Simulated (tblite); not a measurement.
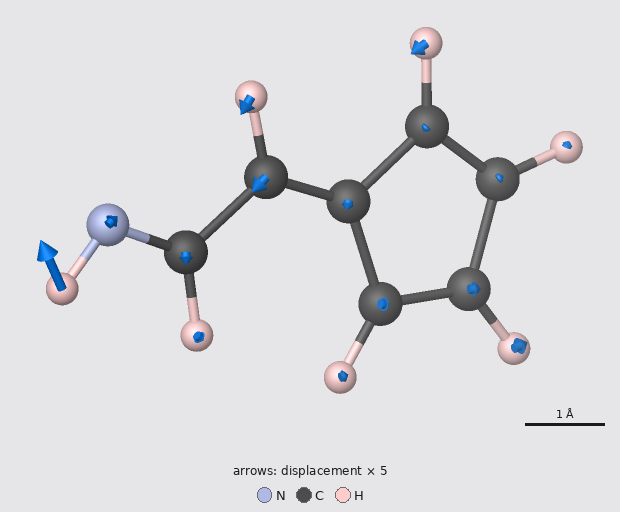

This is a relaxation of C7H7N. The starting structure is drawn; blue arrows show the displacements, magnified 5 times. The two geometries are superimposed by the best rigid fit.

Style: ball-and-stick. Shown at a tilt.

The calculation used GFN2-xTB geometry optimisation, gas phase in tblite 0.8.0. 

Which element moves most?

Hydrogen: up to 0.15 Å, against 0.06 Å for carbon.

What happened in the run?

The atom that moves furthest after the best rigid fit is an H atom (0.15 Å). Largest moves by element: H 0.15 Å, C 0.06 Å, N 0.04 Å. Near-neighbour distances that change, for instance: C–C 1.477 → 1.443 Å, C–C 1.325 → 1.349 Å, H–N 1.029 → 1.017 Å, C–H 1.108 → 1.097 Å. Among the angles between lasting bonds that change: C–N–H 110.0° → 115.6°, N–C–H 120.3° → 124.5°, N–C–C 122.4° → 119.0°. Over 33 geometry steps the energy falls by 2.48 kcal/mol. The run took 0.15 s on 1 thread of Arm Neoverse V2 (shared host).
